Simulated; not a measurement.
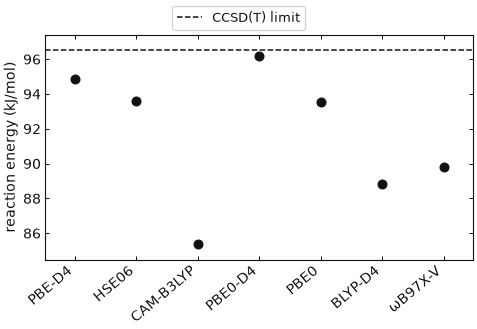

Electronic reaction energy of CH₆BClSi (B[SiH](C)Cl) + BH₃O (BO) → CH₅BO (BOC) + BSiH₄Cl (B[SiH2]Cl) (SMILES in brackets) at several levels (functionals in def2-TZVPP unless a basis is named), isolated molecules at PBE0-D4 triple-zeta geometries, minima by their frequencies, no zero-point or thermal terms. The line is frozen-core CCSD(T) at the basis limit (MP2 extrapolated from triple and quadruple zeta, plus CCSD(T) less MP2 in a smaller set). No dispersion term is added to HSE06, CAM-B3LYP and PBE0.

### What do zero-point energy and temperature add?

Zero-point change −2.1 kJ/mol; at 298.15 K and 1 bar the CCSD(T) limit plus thermal terms gives an enthalpy of reaction of 93.0 and a free energy of 93.3 kJ/mol (harmonic PBE0-D4 modes, ideal gas).

### What range do the values span, the line included?

From 85.4 kJ/mol (CAM-B3LYP) to 96.5 kJ/mol (CCSD(T) limit).
